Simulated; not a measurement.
A series of calculations on CH₆BNSi

## 1. Relaxation

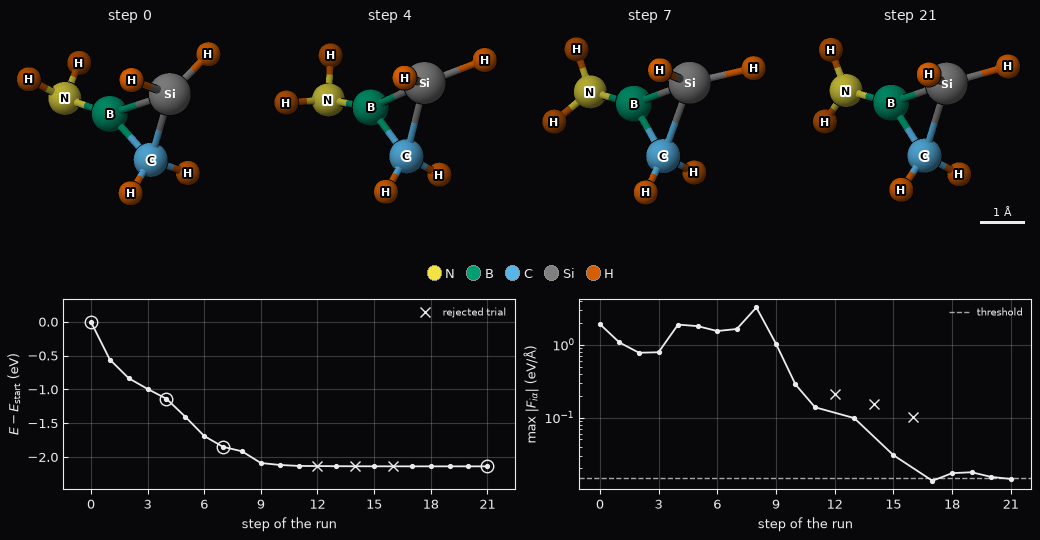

Frames of a relaxation of CH₆BNSi, marked on the history of the run. Style: ball-and-stick. Shown from a free direction.

The run was meant to prepare an end point of a later path (torsion) calculation, from a guessed geometry; whether the relaxed structure still is that end point isn't judged here.

Computed with an electronic-structure code, RKS PBE-D4/def2-SVP.

Input
```yaml
crystal:
  periodic: [false, false, false]
  atoms:
    - { symbol: "N", position_ang: [-1.6073, 0.2835, -1.12] }
    - { symbol: B, position_ang: [-0.4414, -0.0778, -0.32] }
    - { symbol: C, position_ang: [0.5208, -1.1651, 0.2239] }
    - { symbol: Si, position_ang: [1.2264, 0.394, 0.8725] }
    - { symbol: H, position_ang: [-1.3259, 1.0146, -1.8582] }
    - { symbol: H, position_ang: [-2.2962, 0.8519, -0.4828] }
    - { symbol: H, position_ang: [0.1158, -1.834, 0.9943] }
    - { symbol: H, position_ang: [1.2245, -1.6087, -0.5562] }
    - { symbol: H, position_ang: [0.5917, 0.9107, 2.1763] }
    - { symbol: H, position_ang: [2.0748, 1.1798, 0.0733] }
basis:
  gaussian: { orbitals: def2-SVP }
hamiltonian:
  xc: pbe
  dispersion: d4
relax:
  f_tol: 0.015
  max_steps: 40
```

Command:
```bash
dft run input.yaml --threads 1 --pin off --max-ram 2048MiB --backend cpu --events-out ev --progress --plain --runs-dir out
```

Question: Describe the path.

Answer: Over 18 accepted moves (21 points after the start) the energy falls by 2.137 eV. The largest force component goes from 1.9 to 0.014 eV/Å. The line search rejected the trial steps at points 12, 14, 16 of the run, counted from 0. H6 moves most after the best rigid fit: 1.44 Å. By element the largest moves are H 1.44 Å, Si 0.27 Å, B 0.26 Å, N 0.22 Å, C 0.17 Å. Among the contacts that change: B2–Si4 2.104 → 1.963 Å, C3–Si4 1.830 → 1.937 Å, Si4–H10 1.406 → 1.502 Å, N1–B2 1.459 → 1.386 Å. Bond angles that change, for instance: B2–Si4–H9 103.2° → 122.5°, B2–Si4–H10 106.4° → 124.4°, B2–N1–H6 108.2° → 123.0°. From step 0 to 4: H6 moves most (0.60 Å), energy −1.137 eV. From step 4 to 7: H6 moves most (0.57 Å), energy −0.711 eV. From step 7 to 21: H6 moves most (0.45 Å), energy −0.288 eV.

| step | E − E(0), eV | largest force component, eV/Å | note |
| --- | --- | --- | --- |
| 0 | 0.0000 | 1.9156 |  |
| 1 | -0.5568 | 1.0710 |  |
| 2 | -0.8332 | 0.7738 |  |
| 3 | -0.9919 | 0.7861 |  |
| 4 | -1.1374 | 1.8847 |  |
| 5 | -1.4029 | 1.7934 |  |
| 6 | -1.6878 | 1.5374 |  |
| 7 | -1.8485 | 1.6389 |  |
| 8 | -1.9140 | 3.2408 |  |
| 9 | -2.0870 | 1.0321 |  |
| 10 | -2.1159 | 0.2840 |  |
| 11 | -2.1305 | 0.1382 |  |
| 12 | -2.1248 | 0.2130 | rejected |
| 13 | -2.1345 | 0.0983 |  |
| 14 | -2.1333 | 0.1521 | rejected |
| 15 | -2.1360 | 0.0305 |  |
| 16 | -2.1354 | 0.1025 | rejected |
| 17 | -2.1365 | 0.0135 |  |
| 18 | -2.1365 | 0.0172 |  |
| 19 | -2.1366 | 0.0177 |  |
| 20 | -2.1366 | 0.0153 |  |
| 21 | -2.1367 | 0.0144 |  |

## 2. Relaxation

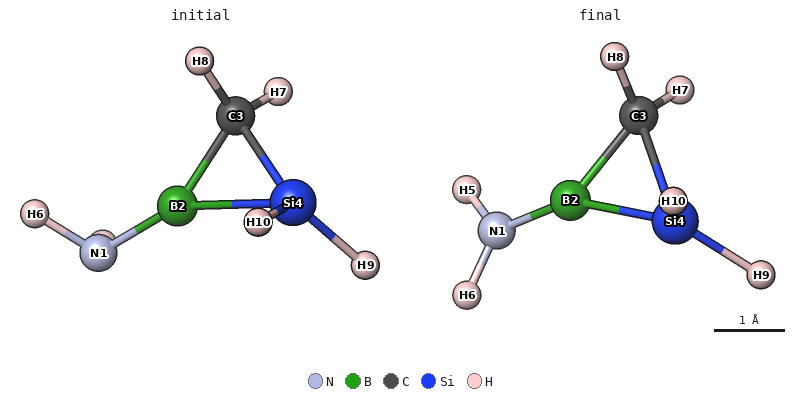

The structure of CH$_{6}$BNSi before (left) and after (right) a relaxation, at one scale.

Style: ball-and-stick. Shown from a free direction.

The run was meant to prepare an end point of a later path (torsion) calculation, from a guessed geometry; whether the relaxed structure still is that end point isn't judged here.

Computed with RKS PBE-D4/def2-SVP.

Input file:
```yaml
crystal:
  periodic: [false, false, false]
  atoms:
    - { symbol: "N", position_ang: [-1.6073, 0.2835, -1.12] }
    - { symbol: B, position_ang: [-0.4414, -0.0778, -0.32] }
    - { symbol: C, position_ang: [0.73106, 0.34799, 0.60083] }
    - { symbol: Si, position_ang: [0.87748, -1.47514, 0.53686] }
    - { symbol: H, position_ang: [-1.3259, 1.0146, -1.8582] }
    - { symbol: H, position_ang: [-2.2962, 0.8519, -0.4828] }
    - { symbol: H, position_ang: [1.55844, 0.886, 0.12025] }
    - { symbol: H, position_ang: [0.41781, 0.6706, 1.64884] }
    - { symbol: H, position_ang: [1.63957, -2.03132, -0.67953] }
    - { symbol: H, position_ang: [0.10121, -2.28329, 1.38555] }
basis:
  gaussian: { orbitals: def2-SVP }
hamiltonian:
  xc: pbe
  dispersion: d4
relax:
  f_tol: 0.015
  max_steps: 40
```

Run as
```bash
dft run input.yaml --threads 1 --pin off --max-ram 2048MiB --backend cpu --events-out ev --progress --plain --runs-dir out
```

What changed between the two?

Answer. Over 15 accepted moves (17 points after the start) the energy falls by 211.1 kJ/mol. The largest force component goes from 2.8 to 0.013 eV/Å. The line search rejected the trial steps at points 13, 15 of the run, counted from 0. The largest move after the best rigid fit is that of H6, 1.28 Å. Largest moves by element: H 1.28 Å, Si 0.37 Å, N 0.34 Å, B 0.13 Å, C 0.08 Å. Among the contacts that change: B2–Si4 2.104 → 1.963 Å, C3–Si4 1.830 → 1.940 Å, Si4–H10 1.406 → 1.501 Å, N1–H6 1.097 → 1.021 Å. Among the angles between lasting bonds that change: B2–Si4–H9 103.2° → 121.9°, B2–Si4–H10 106.4° → 125.1°, B2–N1–H6 108.2° → 123.2°.

## 3. Path

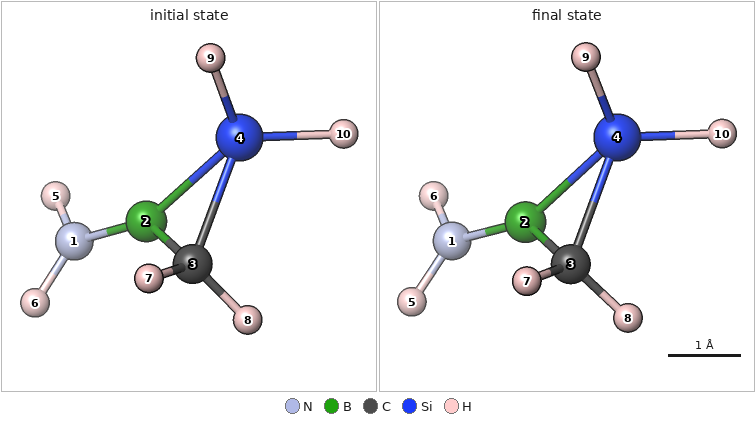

The two relaxed end points of a path for CH₆BNSi. The picture is a ball-and-stick view, seen from a free direction.

Level of theory: RKS PBE-D4/def2-SVP.

Run with 5 movable images; climbing image; force threshold 0.05 eV/Å; iteration limit 60.

Start:
```xyz
10

N    -1.5444    0.4538   -1.0476
B    -0.3847    0.1691   -0.3443
C     0.3696   -1.0505    0.2816
Si    1.1730    0.6491    0.7502
H    -1.8342    1.4034   -1.2846
H    -2.1876   -0.2707   -1.3795
H    -0.1251   -1.6953    1.0338
H     1.0083   -1.6503   -0.3978
H     1.0477    1.0937    2.1800
H     2.5606    0.8466    0.2114
```

End:
```xyz
10

N    -1.5484    0.4549   -1.0386
B    -0.3726    0.1649   -0.3635
C     0.3655   -1.0524    0.2819
Si    1.1772    0.6487    0.7394
H    -2.2078   -0.2669   -1.3430
H    -1.8313    1.4038   -1.2875
H    -0.1383   -1.7114    1.0149
H     1.0318   -1.6351   -0.3863
H     1.0263    1.1321    2.1542
H     2.5807    0.8103    0.2315
```

**Predict the minimum-energy path and its barrier.**

The barrier is about 106.5 kJ/mol in both directions, with image 3 at the top; the ends have nearly the same energy. The motion is a rotation about the N1–B2 bond by about 180°. No bond forms or breaks between the ends. Among the angles between lasting bonds that change up to the highest image: Si4–C3–H7 122.1° → 87.7°, Si4–C3–H8 112.6° → 137.1°. The band is converged. At the top, the vibrational analysis gives one imaginary mode (527i cm⁻¹), as a transition state must have.

Energies of the converged images:

```csv
image,path (Å),E (kJ/mol)
0,0.00,0.0
1,0.90,2.4
2,1.80,59.1
3,2.70,106.5
4,3.69,45.1
5,4.69,1.1
6,5.69,0.0
```

The geometry at the top of the path:

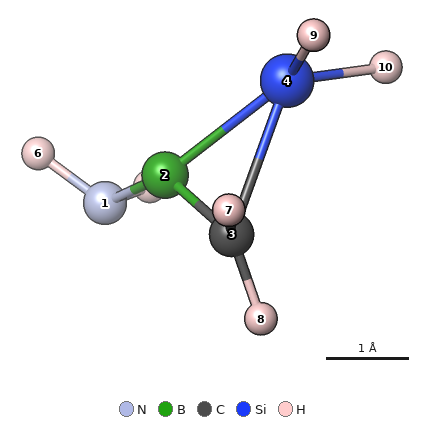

Wall-clock times: PBE-D4/def2-SVP relaxation (2 runs, 10 atoms), 1.8 to 2.2 min each; PBE-D4/def2-SVP vibrational analysis, 3.1 min; PBE-D4/def2-SVP path search (10 atoms), 12 min. They ran on one thread of Intel Xeon at 2.5 GHz (Skylake/Cascade Lake). This isn't a like-for-like benchmark. The hosts were shared, so the times are rough. The program was a development build.
